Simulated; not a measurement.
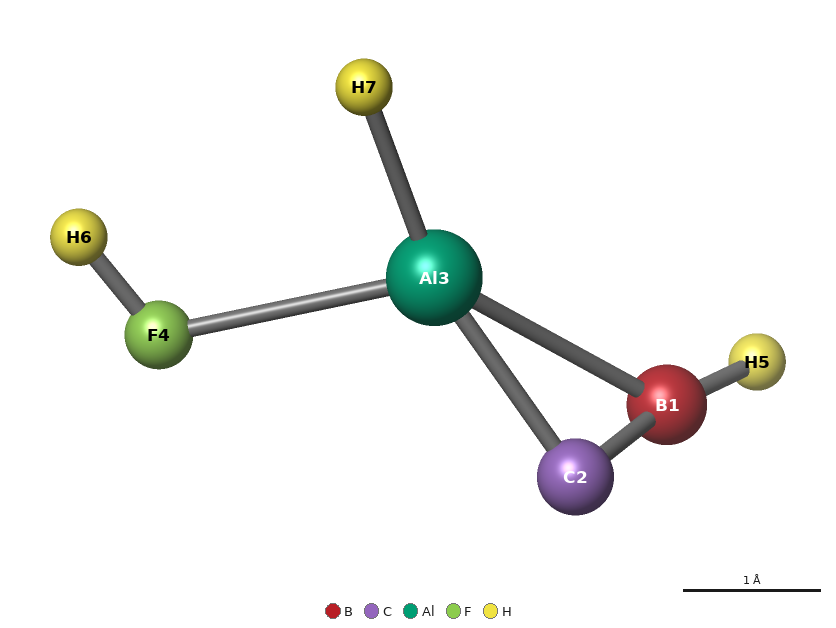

The atoms are numbered. Computed geometry: PBE-D4/def2-SVP optimisation. No frequency run is at hand to confirm it as a minimum.

What are the angles C2–B1–Al3, C2–B1–H5, Al3–B1–H5, B1–C2–Al3, B1–Al3–C2, B1–Al3–F4, B1–Al3–H7, C2–Al3–F4, C2–Al3–H7, F4–Al3–H7, Al3–F4–H6?

```json
{"angle": "C2–B1–Al3", "degrees": "49.6"}
{"angle": "C2–B1–H5", "degrees": "172.2"}
{"angle": "Al3–B1–H5", "degrees": "138.2"}
{"angle": "B1–C2–Al3", "degrees": "94.5"}
{"angle": "B1–Al3–C2", "degrees": "35.9"}
{"angle": "B1–Al3–F4", "degrees": "117.7"}
{"angle": "B1–Al3–H7", "degrees": "142.1"}
{"angle": "C2–Al3–F4", "degrees": "110.5"}
{"angle": "C2–Al3–H7", "degrees": "159.5"}
{"angle": "F4–Al3–H7", "degrees": "87.8"}
{"angle": "Al3–F4–H6", "degrees": "112.5"}
```

The run behind this (7 atoms in its input) took 39 s of wall time on 2 threads of Arm Neoverse V2. The host was shared with other jobs. The program was a development build.
